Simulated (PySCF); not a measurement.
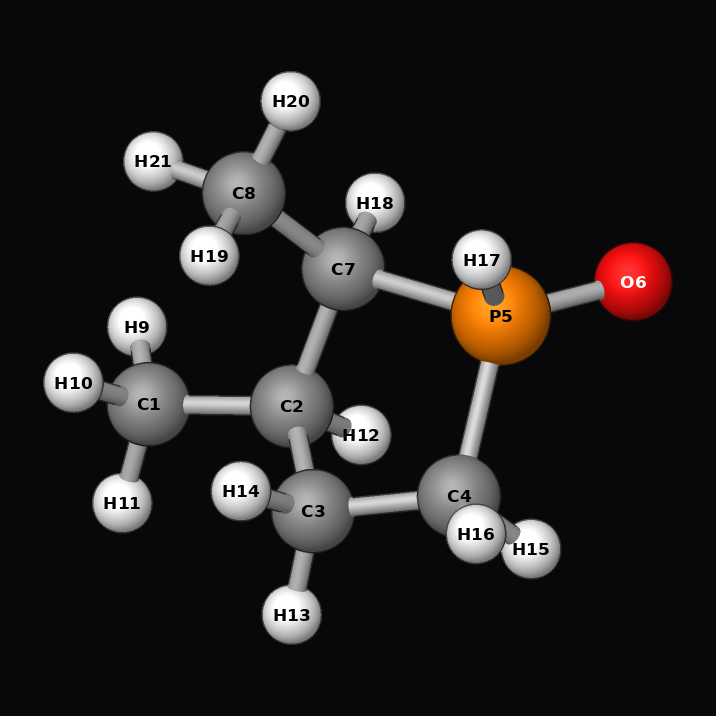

Computed geometry: PBE0-D3(BJ)/def2-SVP optimisation. No frequency run is at hand to confirm it as a minimum. Properties computed with GIAO PBE0/pcSseg-1 NMR shielding, non-relativistic, IEF-PCM acetonitrile (PySCF 2.14.0). Principal shieldings σ11 ≤ σ22 ≤ σ33, span Ω = σ33 − σ11, skew κ = 3(σiso − σ22)/Ω.

Give the shielding tensors of the O atoms.

```csv
atom,σ11,σ22,σ33,σiso,Ω,κ
O6,129.6,290.5,316.3,245.5,186.7,−0.72
```

Shieldings and span in ppm.

The PBE0/pcSseg-1 NMR shielding run behind this (21 atoms in its input) needed 69 s (wall time) on one thread of Arm Neoverse N1, with a peak memory of 1.1 GiB. The host was shared with other jobs, which can slow a run.
